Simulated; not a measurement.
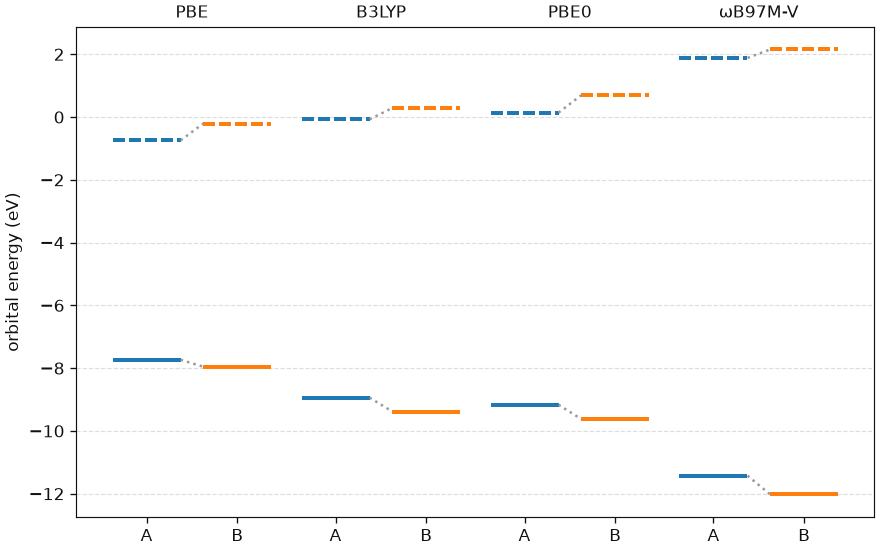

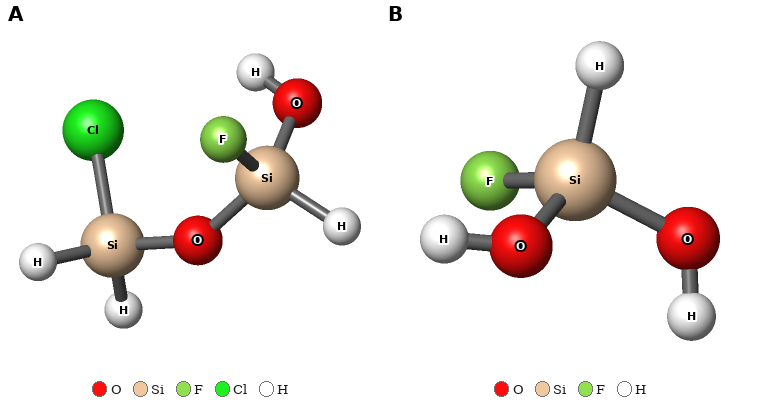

One change: A, Si₂H₄O₂ClF (SMILES O[Si@@H](F)O[SiH2]Cl), becomes B, SiH₃O₂F (SMILES O[SiH](O)F). SiH₂Cl (bound through Si) on O is replaced by H. HOMO (solid) and LUMO (dashed) computed in def2-TZVPP at PBE0-D4/def2-TZVP geometries, both minima by their frequencies, gas phase. Empty levels above zero depend strongly on the basis.

### What does the change do to HOMO and LUMO?

PBE: the HOMO falls by 0.22 eV, the LUMO rises by 0.54 eV, and the separation goes from 6.99 to 7.75 eV. B3LYP: the HOMO falls by 0.44 eV, the LUMO rises by 0.36 eV, and the separation goes from 8.87 to 9.67 eV. PBE0: the HOMO falls by 0.46 eV, the LUMO rises by 0.56 eV, and the separation goes from 9.31 to 10.32 eV. ωB97M-V: the HOMO falls by 0.60 eV, the LUMO rises by 0.27 eV, and the separation goes from 13.31 to 14.18 eV.

### Do the functionals agree on the effect?

They agree on the direction for both levels; the HOMO shift lies between −0.60 and −0.22 eV and the LUMO shift between 0.27 and 0.56 eV, while the separations themselves differ by up to 6.4 eV between functionals.

Caveats: one conformer of each flexible molecule.
